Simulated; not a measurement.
## MnI2 monolayer: parallel and opposed starts

Wanted: the moments of MnI2 monolayer and the energy of each order that was tried.

Method: PBE with U = 3.2 eV on Mn d; plane-wave spin-polarised DFT, collinear, PAW, self-consistent single point; PAW set soft_1.

### 1. The structure

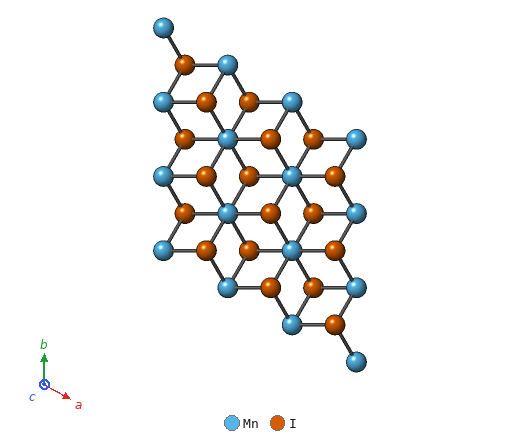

The starting structure, seen from above (manganese blue, iodine orange). 3×3×1 cells are drawn. Some periodic images of atoms are drawn too.

The cell holds 3 atoms: 1 Mn and 2 I. Its edges and angles: a = 4.160 Å, b = 4.160 Å, c = 18.410 Å, α = 90.0°, β = 90.0°, γ = 120.0°. It derives from MnI2. one layer cut from the bulk crystal, unrelaxed, 15 A of vacuum. Vacuum lies along c.

### 2. Run 1 (ferro +)

The first start has every moment pointing the same way.

input.yaml reads:

```yaml
crystal:
  lattice:
    - [4.16, 0.0, 0.0]
    - [-2.08, 3.602666, 0.0]
    - [0.0, 0.0, 18.41]
  atoms:
    - { symbol: Mn, position: [0.0, 0.0, 0.5], spin: 4.5 }
    - { symbol: I, position: [0.666667, 0.333333, 0.592613] }
    - { symbol: I, position: [0.333333, 0.666667, 0.407387] }
magnetization:
  spin_polarized: true
kpoints:
  mp_grid: { grid: [6, 6, 1] }
hamiltonian:
  xc: pbe
  hubbard:
    sites: [{ species: Mn, l: d, u_eff: 3.2 }]
    projectors: ortho-atomic
  pseudopotentials: { kind: paw, paw: { folder: soft_1 } }
scf:
  occupations: { method: fermi_dirac, width: 0.1 }
checkpoint:
  write: ground.run
  compress: false
  write_wavefunctions: false
  write_every: 100000
```

Command:

```console
dft run input.yaml --threads 4 --pin off --max-ram 8192MiB --backend cpu --events-out ev --progress --plain --runs-dir out
```

Numbers of over 12 decimals in the logs are rounded to 6 here.

Log:

```text
Warning: the atoms were moved onto the symmetric positions of the space group found under crystal.symmetry.tolerance 1.0e-5 (fractional; no operation is sought that the atoms, as they stand in a round, miss by more than twice it, and no atom is moved by as much as it), and the run uses the moved positions. Before a round's move an operation carried an atom to 4.16e-6 Å from where it should land, the largest such dist [...]
Engine: dft, x86_64-unknown-linux-gnu
Pseudopotentials: kind: paw
Pseudopotential: Mn, paw, valence charge 15, recommended cutoff 420 eV (normal), soft_1/Mn.paw
Pseudopotential: I, paw, valence charge 17, recommended cutoff 420 eV (normal), soft_1/I.paw
Functional definition: PBE
  parameter kappa = 0.804
  parameter beta = 0.066725
  exchange = pbe_x(kappa = kappa, mu = beta*pi^2/3)
  correlation = pbe_c(beta = beta)
Crystal: 3 atoms, lattice volume = 275.912 Å³
Basis set: ecut = 420 eV, 5311 PW (Γ)
Bands: 33, of which v1, the nominal top of the filled ones, is band 25 counted from 1 (24 counted from 0)
Symmetry: 12 space group operations
Space group: P-3m1 (ITA 164), of the structure as read, at distance tolerance 6.5e-5 Å
Magnetic group: BNS 164.85 (UNI 1315), of the structure as read, at distance tolerance 6.5e-5 Å
k-points: 7 of 36
Non-local potential: Mn, projectors of the file, l = 0: 3, l = 1: 2, l = 2: 3, l = 3: 1
Non-local potential: I, projectors of the file, l = 0: 2, l = 1: 2, l = 2: 2, l = 3: 1
PAW form: soft (Blöchl's): semilocal exchange-correlation on the pseudo side does not see the compensation charge
PAW one-centre angular grid: Mn, 590 points (default); XC on 64 Gauss nodes
PAW one-centre angular grid: I, 590 points (default); XC on 64 Gauss nodes
Initial density: superposition of atomic densities (neutral atoms: chi_scale 0, normalization atom)
Starting moments: Σ|m| = 4.5 μB on 1 of 3 sites
Initial wavefunctions: pseudopotential atomic-orbital guess
Functional: x = pbe(κ = 0.804, μ = 0.219515), c = pbe(β = 0.066725)
iter 1 solved again at ethr=8.39e-4 eV; its pass at ethr=3.10e-3 eV (dr2=4.11e-1 eV) is discarded
SCF iter   1: F=—  HF=-18925.207216 eV  |F-HF|=—  |Δ(HF+E_count)|=         —  Δρ=1.37e-2 (↑1.37e-2 ↓9.22e-3)  dr2=3.99e-1  dr2_m=2.09e-1  M=5.000 μB ∫|m|=5.000 μB  β_m=1.00  ethr=8.39e-4  ⟨swp⟩=1.3  Hψ=3120  notcnv=0
preconditioner: auto → Resta (q_TF=auto, 2.045 Å⁻¹)  ε∞=2.2  [insulator: Δε(μ)=2.100 eV  Ē_g=9.543 eV  σ=0.100 eV  W_gap=1.00  n_scr=52 (ndim 8)  ℏωp=10.2 eV  f_vac=0.623  D(μ)=0.00/eV (n_scr^D=0)  ε∞_Penn≈2.2  vacuum switching on, ρ_ref=6.6e-3 e/Å³]
spin=Collinear: Resta preconditioning applied to the charge; magnetization (m = ρ↑ − ρ↓) channel mixes plain (no charge-response kernel on spin).
SCF iter   2: F=—  HF=-18925.401761 eV  |F-HF|=—  |Δ(HF+E_count)|=   1.95e-1  Δρ=4.14e-3 (↑3.95e-3 ↓4.14e-3)  dr2=1.47e-1  dr2_m=1.43e-3  M=5.000 μB ∫|m|=5.001 μB  β_m=1.00  ethr=8.14e-4  ⟨swp⟩=2.7  Hψ=854  notcnv=0
SCF iter   3: F=—  HF=-18925.525773 eV  |F-HF|=—  |Δ(HF+E_count)|=   1.24e-1  Δρ=1.72e-3 (↑1.41e-3 ↓1.72e-3)  dr2=1.99e-2  dr2_m=1.45e-4  M=5.000 μB ∫|m|=5.002 μB  β_m=1.00  ethr=3.01e-4  ⟨swp⟩=2.1  Hψ=765  notcnv=0
SCF iter   4: F=—  HF=-18925.590872 eV  |F-HF|=—  |Δ(HF+E_count)|=   6.51e-2  Δρ=6.18e-4 (↑5.77e-4 ↓6.18e-4)  dr2=2.72e-3  dr2_m=6.94e-5  M=5.000 μB ∫|m|=5.002 μB  β_m=1.00  ethr=4.06e-5  ⟨swp⟩=2.0  Hψ=758  notcnv=0
SCF iter   5: F=—  HF=-18925.620321 eV  |F-HF|=—  |Δ(HF+E_count)|=   2.94e-2  Δρ=2.03e-4 (↑2.03e-4 ↓1.65e-4)  dr2=2.63e-4  dr2_m=8.37e-6  M=5.000 μB ∫|m|=5.002 μB  β_m=0.30  ethr=5.55e-6  ⟨swp⟩=2.0  Hψ=844  notcnv=0
Mixer restart at iter 5: flushing history
spin-set hold released at iteration 5 (site moments contracting): the magnetisation degrees of freedom join the quasi-Newton model from the next iteration; the mixer history was flushed
SCF iter   6: F=—  HF=-18925.633606 eV  |F-HF|=—  |Δ(HF+E_count)|=   1.33e-2  Δρ=1.57e-4 (↑1.57e-4 ↓1.34e-4)  dr2=1.42e-4  dr2_m=1.16e-5  M=5.000 μB ∫|m|=5.002 μB  β_m=0.65  ethr=5.37e-7  ⟨swp⟩=2.0  Hψ=594  notcnv=0  defer=1
SCF iter   7: F=—  HF=-18925.646694 eV  |F-HF|=—  |Δ(HF+E_count)|=   1.31e-2  Δρ=9.75e-5 (↑9.75e-5 ↓3.88e-5)  dr2=2.64e-5  dr2_m=1.03e-5  M=5.000 μB ∫|m|=5.002 μB  β_m=0.68  ethr=2.90e-7  ⟨swp⟩=3.0  Hψ=843  notcnv=0  defer=1
SCF iter   8: F=—  HF=-18925.646696 eV  |F-HF|=—  |Δ(HF+E_count)|=   2.24e-6  Δρ=5.03e-5 (↑2.44e-5 ↓5.03e-5)  dr2=1.72e-5  dr2_m=9.46e-7  M=5.000 μB ∫|m|=5.002 μB  β_m=0.61  ethr=5.39e-8  ⟨swp⟩=2.5  Hψ=859  notcnv=0  defer=2
SCF iter   9: F=—  HF=-18925.646693 eV  |F-HF|=—  |Δ(HF+E_count)|=   2.99e-6  Δρ=2.23e-5 (↑2.23e-5 ↓1.10e-5)  dr2=6.46e-7  dr2_m=6.33e-7  M=5.000 μB ∫|m|=5.002 μB  β_m=0.75  ethr=3.51e-8  ⟨swp⟩=2.0  Hψ=802  notcnv=0  defer=2
iter 10 met the thresholds in force, and the SCF goes on: an eigenvalue changes by 0.55 meV, over its tolerance of 0.50 meV (output.eigenvalues, Limitations)
SCF iter  10: F=-18925.646693 eV  HF=-18925.646693 eV  |F-HF|=3.64e-8  |Δ(HF+E_count)|=   3.94e-7  Δρ=2.65e-6 (↑1.78e-6 ↓2.65e-6)  dr2=7.81e-8  dr2_m=5.08e-9  M=5.000 μB ∫|m|=5.002 μB  β_m=0.66  ethr=2.04e-10  ⟨swp⟩=1.9  Hψ=1271  notcnv=0
SCF iter  11: F=-18925.646693 eV  HF=-18925.646693 eV  |F-HF|=4.62e-9  |Δ(HF+E_count)|=   3.69e-9  Δρ=6.22e-7 (↑6.22e-7 ↓6.02e-7)  dr2=2.28e-9  dr2_m=4.01e-10  M=5.000 μB ∫|m|=5.002 μB  ethr=1.59e-10  ⟨swp⟩=1.0  Hψ=1270  notcnv=0
SCF 1 converged in 11 iterations: F = -18925.646693 eV  dr2 = 2.28e-9
  greatest PAW one-centre occupation: 1.000 electrons in one spin orbital (limit 2), on the Mn atom at site 0 (counted from 0), in its partial waves of l = 1
SCF converged after 11 iterations
an eigenvalue changed by more than its tolerance at an iteration that met the thresholds in force, so the SCF went on 1 time: the last check found none over its tolerance
Magnetization: 5.0000 μB (27.0000 up, 22.0000 down)
Absolute magnetization: 5.0026 μB (∫|ρ↑−ρ↓|, with the PAW one-centre terms)
Spin contamination: 0.0128 ħ² per cell (⟨S²⟩ above its minimum at these occupations)
Per-site moments (μB) at R_I (Å): [(4.627606, 1.214991), (0.051600, 1.214991), (0.051600, 1.214991)]
Free energy (F): -18925.646693 eV
Harris-Foulkes:  -18925.646693 eV  (|F-HF|=4.62e-9)
Internal energy: -18925.646692 eV  (E = F + TS)
E sigma→0 (E₀):  -18925.646693 eV
Entropy (-TS):   -0.000002 eV (-0.001 meV/atom)
Fermi energy:    -0.144545 eV
--- Per-component energies (eV) ---
  E_band       = -1488.784551
  E_kinetic    = 627.976331
  E_local      = -29665.732978  (includes V_loc(G=0)·N_el)
  E_nonlocal   = 698.705971
  E_hartree    = 14114.608104
  E_xc         = -320.918559
  E_vxc        = -356.088603  (∫ρ·V_xc dr)
  E_hubbard    = 0.429280  (on-site DFT+U / exact-exchange correction)
  E_vhub       = -7.588680  (the Hubbard potential's part of the band-sum identity)
  E_paw        = -10900.583283  (= ΣΔE_a)
  E_vpaw       = -1015.268094  (= ΣTr[D̂ρ^β])
  E_aug_tail   = -0.004874  (compensation charges beyond the density's cutoff)
  E_ewald      = 6519.873315
  E_smearing   = -0.000002  (= −TS)
  E_closure    = 0.000000  (closes the sum)
  Σ components = -18925.646693   (vs F -18925.646693, Δ=0.00e0)
Occupation matrices written to <dir>
```

Wall time 2.6 s (4 threads of Intel Xeon 6975P-C (Granite Rapids), shared host); peak memory 0.67 GiB; 6.5 s of CPU time.

Reading the cycles: dr2 is the Hartree energy of the density residual (eV), the measure of convergence; HF is the Harris–Foulkes estimate of the energy, which meets the free energy F at convergence.

Site moment by atom:

```csv
atom,site moment (μB)
Mn1,4.63
I2,0.05
I3,0.05
```

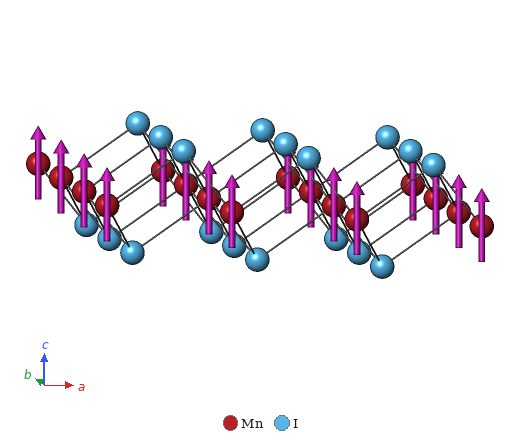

Site moment as arrows, the longest 4.63 μB. Up and down stand for the sign. Arrows give size and sign along the axis of quantisation, drawn up and down the page. 3×3×1 cells are drawn. Some periodic images of atoms are drawn too.

The run ends ferromagnetic, with moments up to 4.63 μB.

### 3. Run 2 (antiferro q=(0,1/2,0) +−)

Wavevectors q are in fractions of the reciprocal vectors of the first cell as typed.

Opposed moments come next; the k mesh has the same density, so that energies compare.

To compare like with like, the orbital state of the lowest run so far is carried over.

This order needs a doubled cell of 6 atoms.

input.yaml reads:

```yaml
crystal:
  lattice:
    - [4.16, 0.0, 0.0]
    - [-4.16, 7.205332, 0.0]
    - [0.0, 0.0, 18.41]
  atoms:
    - { symbol: Mn, position: [0.0, 0.0, 0.5], spin: 4.5 }
    - { symbol: Mn, position: [0.0, 0.5, 0.5], spin: -4.5 }
    - { symbol: I, position: [0.666667, 0.1666665, 0.592613] }
    - { symbol: I, position: [0.666667, 0.6666665, 0.592613] }
    - { symbol: I, position: [0.333333, 0.3333335, 0.407387] }
    - { symbol: I, position: [0.333333, 0.8333335, 0.407387] }
magnetization:
  spin_polarized: true
kpoints:
  mp_grid: { grid: [6, 3, 1] }
hamiltonian:
  xc: pbe
  hubbard:
    occupation_matrices:
      a0_more:
        matrix:
          - [0.998, 0.0, 0.0, 0.0, 0.0]
          - [0.0, 0.9978, 0.0, 0.0, 0.0002]
          - [0.0, 0.0, 0.9978, 0.0002, 0.0]
          - [0.0, 0.0, 0.0002, 0.9979, 0.0]
          - [0.0, 0.0002, 0.0, 0.0, 0.9979]
      a0_less:
        matrix:
          - [0.0185, 0.0, 0.0, 0.0, 0.0]
          - [0.0, 0.0838, 0.0, 0.0, -0.0453]
          - [0.0, 0.0, 0.0838, -0.0453, 0.0]
          - [0.0, 0.0, -0.0453, 0.0508, 0.0]
          - [0.0, -0.0453, 0.0, 0.0, 0.0508]
    sites:
      - { site: 0, l: d, u_eff: 3.2, starting_ns: [{ spin: up, occupation_matrix: a0_more }, { spin: down, occupation_matrix: a0_less }] }
      - { site: 1, l: d, u_eff: 3.2, starting_ns: [{ spin: up, occupation_matrix: a0_less }, { spin: down, occupation_matrix: a0_more }] }
    projectors: ortho-atomic
  pseudopotentials: { kind: paw, paw: { folder: soft_1 } }
scf:
  occupations: { method: fermi_dirac, width: 0.1 }
  lower_state_search: "off"
checkpoint:
  write: ground.run
  compress: false
  write_wavefunctions: false
  write_every: 100000
```

Log:

```text
[...]
Crystal: 6 atoms, lattice volume = 551.825 Å³
Basis set: ecut = 420 eV, 10701 PW (Γ)
Bands: 65, of which v1, the nominal top of the filled ones, is band 49 counted from 1 (48 counted from 0)
Symmetry: 4 space group operations
[...]
k-points: 8 of 18
[...]
Starting moments: Σ|m| = 9 μB on 2 of 6 sites
Starting magnetic order: antiferromagnet; a translation exchanges its spin sublattices: spin-degenerate at every k-point
[...]
SCF iter  11: F=-37851.293114 eV  HF=-37851.293114 eV  |F-HF|=9.02e-9  |Δ(HF+E_count)|=   4.11e-8  Δρ=4.96e-7 (↑4.96e-7 ↓4.96e-7)  dr2=4.48e-9  dr2_m=1.78e-10  M=0.000 μB ∫|m|=9.797 μB  ethr=1.02e-10  ⟨swp⟩=3.0  Hψ=1020  notcnv=0
SCF 1 converged in 11 iterations: F = -37851.293114 eV  dr2 = 4.48e-9
[...]
SCF converged after 11 iterations
Magnetization: 0.0000 μB (49.0000 up, 49.0000 down)
Absolute magnetization: 9.8002 μB (∫|ρ↑−ρ↓|, with the PAW one-centre terms)
[...]
Per-site moments (μB) at R_I (Å): [(4.616650, 1.214991), (-4.616650, 1.214991), (0.015383, 1.214991), (-0.015383, 1.214991), (-0.015383, 1.214991), (0.015383, 1.214991)]
Free energy (F): -37851.293114 eV
[...]
Internal energy: -37851.293112 eV  (E = F + TS)
E sigma→0 (E₀):  -37851.293113 eV
Entropy (-TS):   -0.000002 eV (-0.000 meV/atom)
Fermi energy:    -0.167904 eV
[...]
--- Specified on-site occupations, and those of the state reported ---
  electrons in the specified blocks: 10.5542 specified, 10.5636 found
  site 0 (l=d) ↓: largest change of an orbital's occupation 0.0022; electrons 0.2877 specified, 0.2905 found; spectral distance 0.0019
  site 1 (l=d) ↑: largest change of an orbital's occupation 0.0022; electrons 0.2877 specified, 0.2905 found; spectral distance 0.0019
[...]
Occupation matrices written to <dir>
```

Wall time 3.3 s (4 threads); peak memory 1.4 GiB.

Site moment by atom:

```csv
atom,site moment (μB)
Mn1,4.62
Mn2,-4.62
I3,0.02
I4,-0.02
I5,-0.02
I6,0.02
```

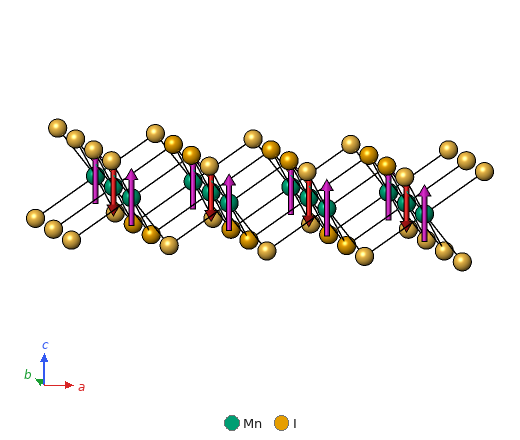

Site moment as arrows, the longest 4.62 μB. Up and down stand for the sign. Arrows give size and sign along the axis of quantisation, drawn up and down the page. The two directions have two colours. 3×1×1 cells are drawn. Some periodic images of atoms are drawn too.

The run ends antiferromagnetic, with moments up to 4.62 μB.

### 4. The states side by side

Lowest of the starts tried; no proof of the ground state. Ranking, by row:

```csv
typed order,final state,order kept,energy over the lowest (meV an atom),energy (meV a magnetic atom),largest moment (μB),net moment (μB a cell),atoms
ferro +,ferromagnetic,yes,0,0,4.628,5,3
"antiferro q=(0,1/2,0) +-",antiferromagnetic,yes,0.045,0.136,4.617,0,6
```

### 5. What came out

* lowest state found: ferromagnetic (typed ferro +)
* largest site moment in that state: 4.63 μB
* net moment a cell in that state: 5 μB
* next state: antiferromagnetic, 0.136 meV a magnetic atom higher

What this shows: Of the runs that finished, the ferromagnetic state from the start «ferro +» lies lowest, with moments up to 4.63 μB, 0.14 meV a magnetic atom below the next, an antiferromagnetic state. The two lowest states lie so close that the mesh, the functional or spin–orbit coupling could swap them. The moments on Mn change by no more than 1 % between the orders, so they keep their size.

**Limits.** Only 2 distinct end states were reached, which is no proof of the ground state: further patterns and wavevectors are not in the ranking.

[Logs and program files are shortened in this print: banners, set-up blocks, solver, clock and traceback lines can be left out without a mark of their own.]

[Logs are printed without paths, hosts, clocks, repeated set-up lines and the standing remarks that a program may print on its own settings, such as how far it seeks lower states.]

[Hosts, paths, dates, database ids (printed as entryN), source tags and the programs' standing remarks are cut or masked in the printed files.]

[Where a cell is said to come from a database of computed structures, the database is the Materials Project.]
